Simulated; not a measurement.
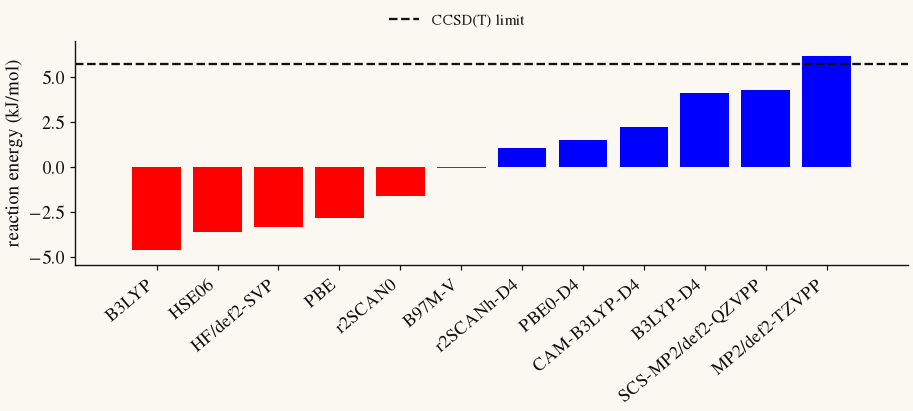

Electronic reaction energy of C₂H₆F₃GeN (C[N](C)[Ge]([F])([F])[F]) + NH₃ (N) → GeNH₂F₃ ([NH2][Ge]([F])([F])[F]) + C₂H₇N (CNC) (SMILES in brackets) at several levels (functionals in def2-TZVPP unless a basis is named), isolated molecules at PBE0-D4 triple-zeta geometries, minima by their frequencies, no zero-point or thermal terms. The line is frozen-core CCSD(T) at the basis limit (MP2 extrapolated from triple and quadruple zeta, plus CCSD(T) less MP2 in a smaller set). No dispersion term is added to B3LYP, HSE06, PBE and r2SCAN0. The distance of HF/def2-SVP, SCS-MP2/def2-QZVPP and MP2/def2-TZVPP to the limit includes basis error.

What do zero-point energy and temperature add?

Answer. Zero-point change 3.4 kJ/mol; at 298.15 K and 1 bar the CCSD(T) limit plus thermal terms gives an enthalpy of reaction of 5.9 and a free energy of 0.8 kJ/mol (harmonic PBE0-D4 modes, ideal gas).

Which level comes closest to the line (CCSD(T) limit), and which misses most?

Answer. Closest MP2/def2-TZVPP (6.2 kJ/mol), against 5.7 kJ/mol; farthest B3LYP (−4.6 kJ/mol).

Known limits of this run: no scalar relativity up to krypton; outer-core shells are correlated without core-valence functions, which makes the correlated values less sure.
